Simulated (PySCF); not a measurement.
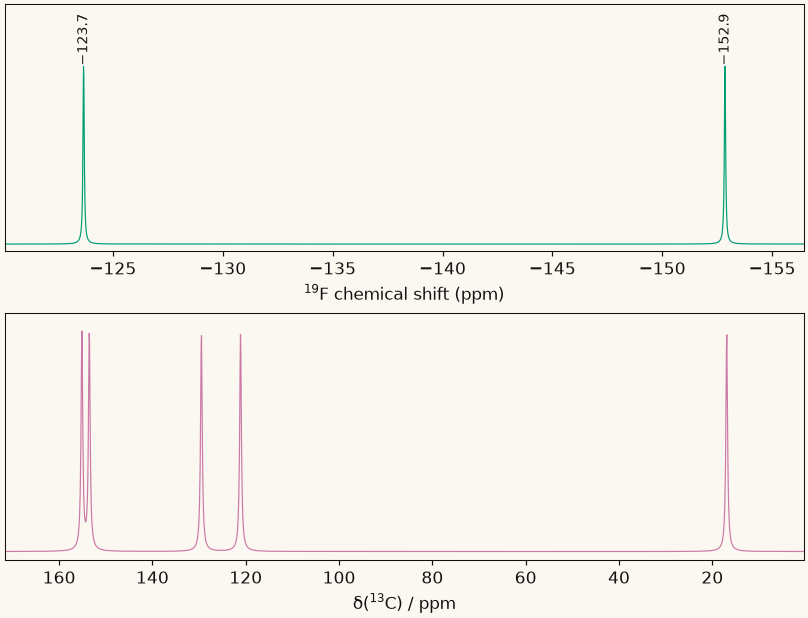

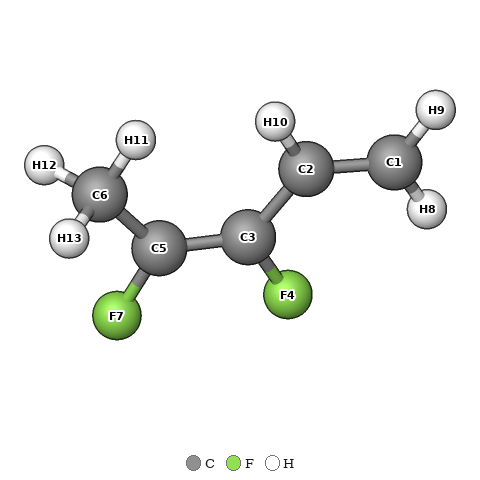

Spectrum and numbered structure of C₅H₆F₂, SMILES C=C/C(F)=C(\C)F. GIAO shifts, WP04/pcSseg-1 with PySCF, at a PBE0-D3(BJ)/def2-SVP geometry (no frequency check), against CFCl₃ for ¹⁹F and TMS for ¹³C computed at the same level (¹⁹F: this reference is a hard case for the method, so all values can be off together by tens of ppm, and differences between signals are safer). Gas phase, fully decoupled, line heights follow the number of nuclei, widths are arbitrary (no quadrupolar broadening); values of one conformer, averaged over methyl-type rotors and exact or near symmetry; other conformers aren't averaged in.

**Assign the ¹⁹F signals to the numbered atoms.**

```tsv
δ (ppm)	nuclei	atoms
−123.7	1	F7
−152.9	1	F4
```

**Assign the ¹³C signals to the numbered atoms.**

```tsv
δ (ppm)	nuclei	atoms
155.1	1	C5
153.5	1	C3
129.5	1	C2
121.1	1	C1
16.9	1	C6
```

The order of signals that lie close, as those under 2 ppm apart, is within the error of the method.

Run time: the WP04/pcSseg-1 NMR shielding run behind this (13 atoms in its input) took 17 s of wall time on one thread of Arm Neoverse V1, with a peak memory of 0.79 GiB. The host was shared with other jobs, which can slow a run.
